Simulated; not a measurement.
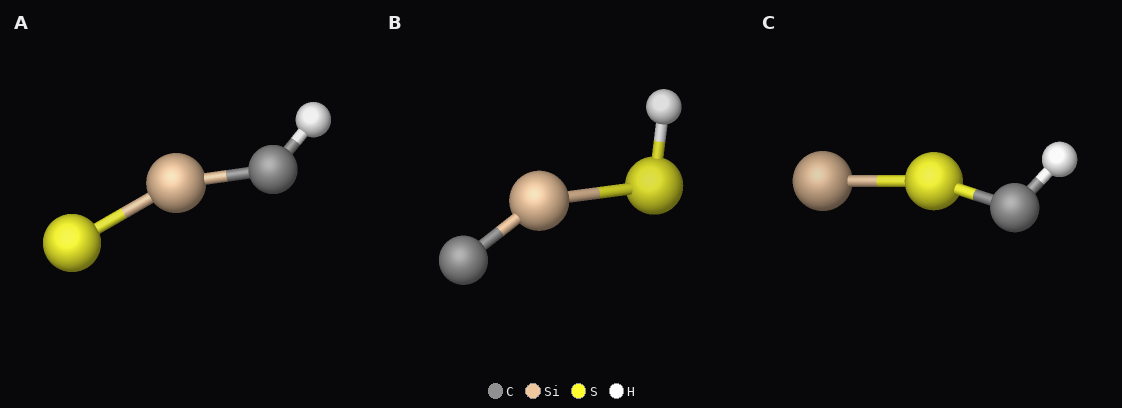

3 stationary structures of one formula. The species has charge −1 and is a spin singlet. Geometries: PBE-D4/def2-SVPD. Electronic energies: PBE-D4/def2-SVPD, without zero-point energy. No frequency run is at hand to confirm each as a minimum.

> Which is lowest in energy, and by how much?

A is lowest; C lies 2.274 eV above it, B lies 2.562 eV above it (Cs).

Run times: 3 timed runs behind this (inputs of 4 atoms) needed 8 to 11 s of wall time each, on 2 threads of Arm Neoverse V1. The hosts were shared, and the program was a development build.
